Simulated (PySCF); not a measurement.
# C4H4FN: a tour of settings

Which settings matter for C4H4FN (`[H]/N=C\C#CCF`)?

Computed with PySCF 2.14.0, with density-fitted response routines of our own, on a single molecule, in the gas phase or a continuum. Atoms are numbered from 0 throughout.

## Step 1: The molecule as given

10 atoms, charge 0, multiplicity 1; geometry from: GFN2-xTB.

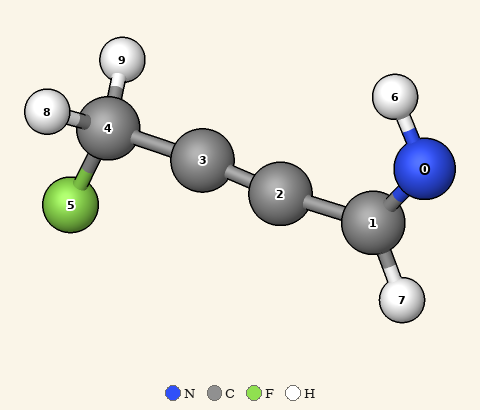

The starting geometry (nitrogen blue, carbon grey, fluorine green, hydrogen white), atoms numbered.

## Step 2: Shielding tensors: PBE0/pcSseg-1

Job settings and geometry (Å):

```
{"job": {"kind": "nmr", "xc": "PBE0", "basis": "pcSseg-1"}, "charge": 0, "multiplicity": 1}
N     -2.828722    -0.455596     0.016684
C     -1.962760     0.421403    -0.240586
C     -0.553874     0.288065    -0.125883
C      0.620983     0.054364     0.008866
C      2.050998    -0.115779     0.136243
F      2.729957     1.027118    -0.219913
H     -2.456963    -1.348390     0.340132
H     -2.315447     1.388831    -0.589494
H      2.321289    -0.337671     1.176737
H      2.403423    -0.917691    -0.525313
```

Method: GIAO PBE0/pcSseg-1 NMR shielding, non-relativistic, gas phase.

Run with:

```sh
> OMP_NUM_THREADS=1 python probes_run.py task.json out
```

This one command runs all jobs of the session in turn.

Output:

```text
coarse grid: 8976 points
cycle   1  E = -308.8402132784  dE =  8.786e-01  |g| = 5.738e-01  |ddm| = 3.172e+00
cycle   2  E = -308.7666944773  dE =  7.352e-02  |g| = 8.604e-01  |ddm| = 1.469e+00
cycle   3  E = -308.8994381171  dE = -1.327e-01  |g| = 1.349e-01  |ddm| = 8.845e-01
cycle   4  E = -308.9032276981  dE = -3.790e-03  |g| = 6.310e-02  |ddm| = 1.852e-01
cycle   5  E = -308.9041010085  dE = -8.733e-04  |g| = 1.678e-02  |ddm| = 5.799e-02
cycle   6  E = -308.9041508716  dE = -4.986e-05  |g| = 8.443e-03  |ddm| = 2.149e-02
cycle   7  E = -308.9041669509  dE = -1.608e-05  |g| = 2.264e-03  |ddm| = 7.052e-03
cycle   8  E = -308.9041679760  dE = -1.025e-06  |g| = 3.695e-04  |ddm| = 2.574e-03
final grid: 88920 points
cycle   9  E = -308.9452456168  dE = -2.557e-05  |g| = 6.478e-03  |ddm| = 4.436e-02
cycle  10  E = -308.9452415549  dE =  4.062e-06  |g| = 8.385e-03  |ddm| = 1.478e-02
cycle  11  E = -308.9452542626  dE = -1.271e-05  |g| = 1.396e-03  |ddm| = 7.513e-03
cycle  12  E = -308.9452546796  dE = -4.169e-07  |g| = 4.455e-04  |ddm| = 1.686e-03
cycle  13  E = -308.9452547190  dE = -3.942e-08  |g| = 1.153e-04  |ddm| = 4.551e-04
cycle  14  E = -308.9452547210  dE = -1.986e-09  |g| = 3.795e-05  |ddm| = 1.010e-04
cycle  15  E = -308.9452547212  dE = -2.594e-10  |g| = 1.971e-05  |ddm| = 4.090e-05
converged SCF energy = -308.9452547212

GIAO shielding tensors (ppm)
atom      isotropic    diamagn.    paramagn.     s11        s22        s33       span
  0 N     -124.890     324.302    -449.192   -494.106   -124.403    243.838    737.944
  1 C       32.032     254.088    -222.056    -77.058     40.936    132.217    209.275
  2 C       92.057     260.190    -168.132      3.949     22.562    249.661    245.711
  3 C       91.684     265.290    -173.606     23.219     25.206    226.626    203.407
  4 C      113.693     242.719    -129.026     83.538     88.959    168.581     85.043
  5 F      417.525     470.693     -53.168    378.326    411.232    463.017     84.691
  6 H       19.773      35.601     -15.829      7.553     25.273     26.492     18.939
  7 H       23.823      27.595      -3.773     21.251     22.772     27.445      6.194
  8 H       26.198      27.353      -1.155     21.763     26.595     30.236      8.474
  9 H       26.200      27.332      -1.132     21.767     26.598     30.236      8.469
```

It took 9 s on 1 thread of Arm Neoverse V2, shared host; peak memory 0.53 GiB.

The references, computed at this level on geometries of the same kind, shield at (ppm): 1H TMS 31.72, 13C TMS 186.9, 19F CFCl3 170.9, 15N NH3 267.7. Their shielding less the atom's gives the shift. The references are single molecules in the gas phase, so shifts against H2O, NH3, PH3, H3PO4 or CFCl3 are not on the usual liquid scales and can be off by tens of ppm. Atoms listed in one row are averaged.

| atoms | environment | σ (ppm) | δ (ppm) | δ scaled to CDCl3 |
| --- | --- | --- | --- | --- |
| C1 | C=N carbon | 32.0 | 154.9 | 149.3 |
| C3 | alkyne carbon | 91.7 | 95.2 | 91.0 |
| C2 | alkyne carbon | 92.1 | 94.9 | 90.7 |
| C4 | propargylic sp3 CH2 bonded to F | 113.7 | 73.2 | 69.6 |
| H6 | hydrogen on an imine nitrogen | 19.77 | 11.94 | – |
| H7 | hydrogen on a C=N carbon | 23.82 | 7.89 | 7.55 |
| H8, H9 | hydrogen on a propargylic sp3 CH2 bonded to F | 26.20 | 5.52 | 5.31 |
| N0 | imine nitrogen | -124.9 | 392.6 | – |
| F5 | fluorine on an sp3 carbon | 417.5 | -246.6 | – |

The scaled column applies a straight-line fit of computed shieldings to shifts measured in CDCl3, and one for carbons that bear F (root-mean-square error 0.16 ppm for H, 1.9 ppm for C).

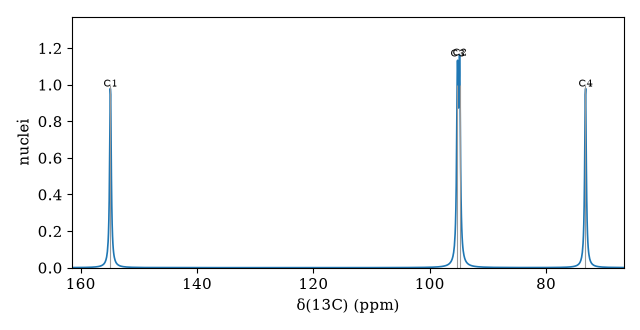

13C lines at the computed shifts, without couplings. Lines are broadened to a width of 0.33 ppm (Lorentzian).

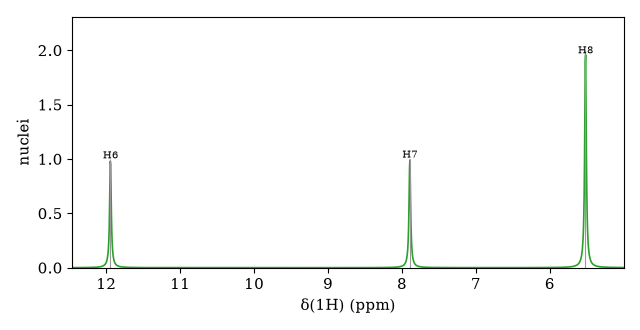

1H lines at the computed shifts, without couplings. Lines are broadened to a width of 0.03 ppm (Lorentzian).

Charges from the same density, by scheme (e):

| atoms | Mulliken | IAO | Hirshfeld | ESP fit |
| --- | --- | --- | --- | --- |
| N0 | -0.32 | -0.40 | -0.21 | -0.76 |
| C1 | 0.00 | 0.03 | 0.06 | 0.51 |
| C2 | -0.03 | -0.07 | -0.04 | -0.30 |
| C3 | -0.16 | -0.04 | -0.03 | 0.02 |
| C4 | 0.24 | 0.03 | 0.04 | 0.02 |
| F5 | -0.32 | -0.31 | -0.12 | -0.20 |

IAO charges:

| atom | value (e) |
| --- | --- |
| N0 | -0.40 |
| C1 | 0.03 |
| C2 | -0.07 |
| C3 | -0.04 |
| C4 | 0.03 |
| F5 | -0.31 |
| H6 | 0.25 |
| H7 | 0.17 |
| H8 | 0.17 |
| H9 | 0.17 |

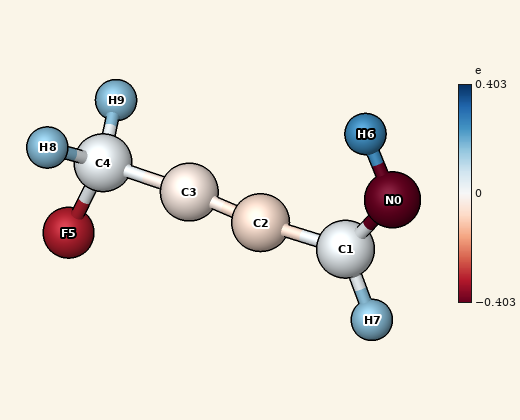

IAO charges, as colours on the atoms.

Mayer bond orders: N0–C1 2.04, C1–C2 1.09, C2–C3 2.39, C3–C4 1.14, C4–F5 0.92.

The fields below are evaluated on a grid from the run's orbitals.

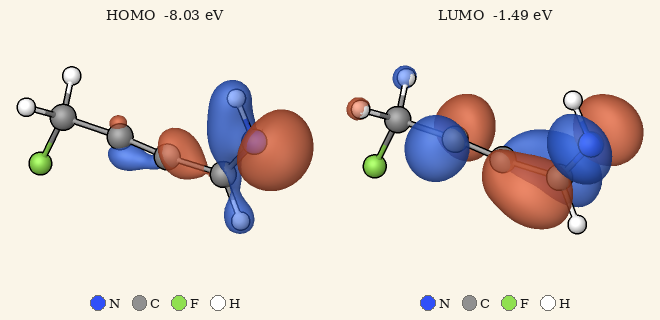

Frontier orbitals at PBE0/pcSseg-1; each surface holds 70 % of the orbital's density, blue and red mark the sign.

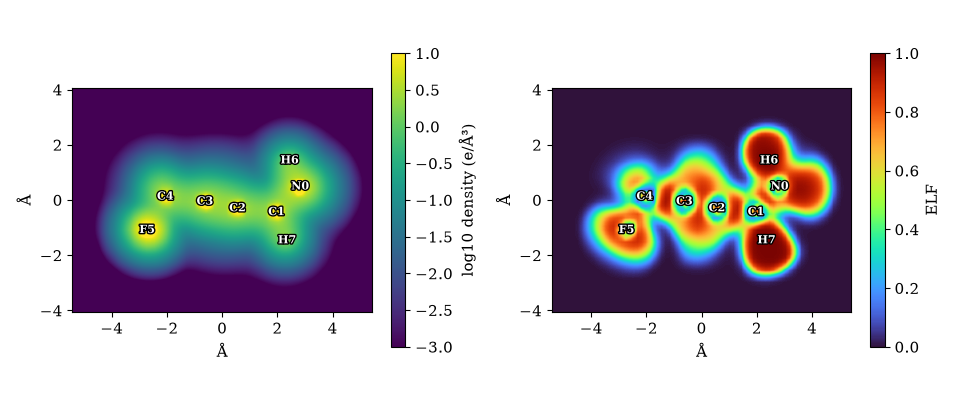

Density (left) and ELF (right) in a plane through or near 8 of the atoms.

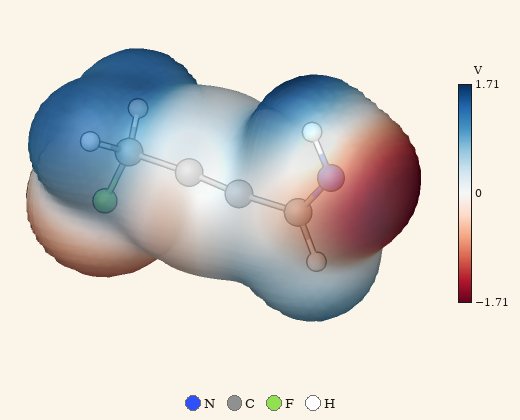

Electrostatic potential on the surface of density 0.002 e/bohr³; red is low, blue high. It runs from -1.71 V near N0 to 1.46 V near H6.

## Step 3: TDDFT and polarisability: PBE0/def2-SVPD

Settings changed since step 2:

```diff
@@ -1,2 +1,2 @@
-{"job": {"kind": "nmr", "xc": "PBE0", "basis": "pcSseg-1"}, "charge": 0, "multiplicity": 1}
+{"job": {"kind": "uv", "xc": "PBE0", "basis": "def2-SVPD", "nstates": 6, "ntriplets": 2}, "charge": 0, "multiplicity": 1}
 N     -2.828722    -0.455596     0.016684
```

Method: TDDFT PBE0/def2-SVPD, vertical, gas phase, core orbitals frozen in the response.

Output:

```text
coarse grid: 8976 points
cycle   1  E = -308.6663879189  dE =  8.281e-01  |g| = 5.298e-01  |ddm| = 7.487e+00
cycle   2  E = -308.5921007625  dE =  7.429e-02  |g| = 8.171e-01  |ddm| = 3.342e+00
cycle   3  E = -308.7208497397  dE = -1.287e-01  |g| = 1.261e-01  |ddm| = 1.409e+00
cycle   4  E = -308.7242892120  dE = -3.439e-03  |g| = 5.773e-02  |ddm| = 3.534e-01
cycle   5  E = -308.7250401023  dE = -7.509e-04  |g| = 1.678e-02  |ddm| = 1.027e-01
cycle   6  E = -308.7250943389  dE = -5.424e-05  |g| = 7.690e-03  |ddm| = 3.913e-02
cycle   7  E = -308.7251078770  dE = -1.354e-05  |g| = 2.369e-03  |ddm| = 1.438e-02
cycle   8  E = -308.7251090364  dE = -1.159e-06  |g| = 3.480e-04  |ddm| = 4.778e-03
final grid: 88920 points
cycle   9  E = -308.7661751595  dE = -2.126e-05  |g| = 6.455e-03  |ddm| = 8.320e-02
cycle  10  E = -308.7661698397  dE =  5.320e-06  |g| = 8.640e-03  |ddm| = 3.056e-02
cycle  11  E = -308.7661839841  dE = -1.414e-05  |g| = 1.373e-03  |ddm| = 1.390e-02
cycle  12  E = -308.7661844145  dE = -4.303e-07  |g| = 3.959e-04  |ddm| = 2.624e-03
cycle  13  E = -308.7661844462  dE = -3.173e-08  |g| = 1.022e-04  |ddm| = 6.772e-04
cycle  14  E = -308.7661844479  dE = -1.764e-09  |g| = 3.577e-05  |ddm| = 2.339e-04
cycle  15  E = -308.7661844482  dE = -2.176e-10  |g| = 2.066e-05  |ddm| = 7.803e-05
converged SCF energy = -308.7661844482

Static polarisability (au): isotropic 58.643, principal 37.304 48.021 90.605

Singlet excitations
state   eV       nm        f      main configurations
  1   4.5888    270.2   0.00369   H->L 0.99
  2   5.5225    224.5   0.00004   H-2->L 0.96
  3   5.6661    218.8   0.12430   H-1->L 0.74, H->L+1 0.14, H-2->L+1 0.09
  4   5.9571    208.1   0.00258   H-1->L+1 0.94
  5   6.6935    185.2   0.10117   H->L+1 0.78, H-2->L+1 0.11
  6   7.4749    165.9   0.00338   H-1->L+2 0.96

Triplet excitations (Tamm-Dancoff, eV): 3.7650 3.7906
```

Run time: 12 s. Hardware: 1 thread of Arm Neoverse V2, shared host; peak memory 0.66 GiB.

Frontier orbitals and where they lie:

| orbital | eV | atoms |
| --- | --- | --- |
| HOMO−3 | -10.57 | F5 31 %, N0 18 %, C1 18 % |
| HOMO−2 | -8.93 | C3 37 %, C2 36 %, C1 9 % |
| HOMO−1 | -8.16 | C3 28 %, C2 28 %, N0 21 % |
| HOMO | -8.07 | N0 64 %, C1 12 %, H6 7 % |
| LUMO | -1.60 | N0 30 %, C1 26 %, C3 17 % |
| LUMO+1 | -0.36 | C2 26 %, C3 25 %, C4 16 % |
| LUMO+2 | 0.56 | C3 25 %, C4 23 %, C2 17 % |

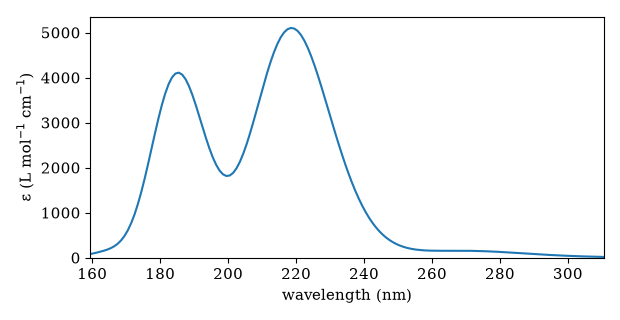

Absorption spectrum: each of the 6 states is a Gaussian band of 0.4 eV half-width at 1/e. Beyond the last state computed it falls off for lack of states.

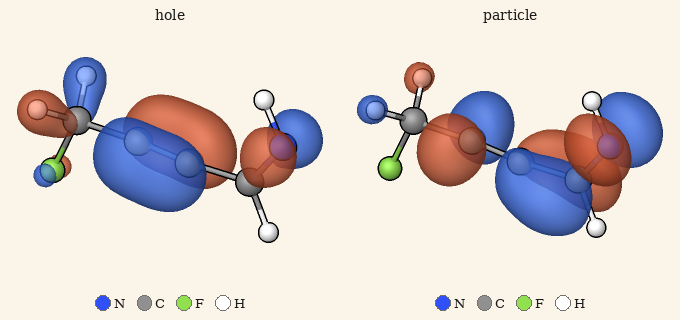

Leading natural transition orbitals of singlet state 3: the electron leaves the hole (left) for the particle orbital (right).

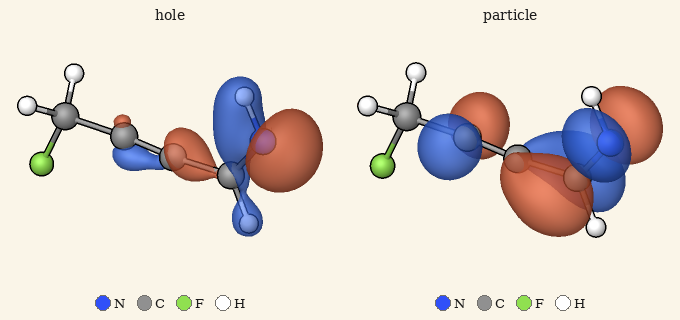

Leading natural transition orbitals of singlet state 1: the electron leaves the hole (left) for the particle orbital (right).

Ground-state properties from the same run:

| property | computed |
| --- | --- |
| dipole moment (D) | 2.19 |
| polarisability (Å³) | 8.69 |
| HOMO–LUMO gap (eV) | 6.46 |
| −ε(HOMO) (eV) | 8.07 |

[end of part 1 of 2]
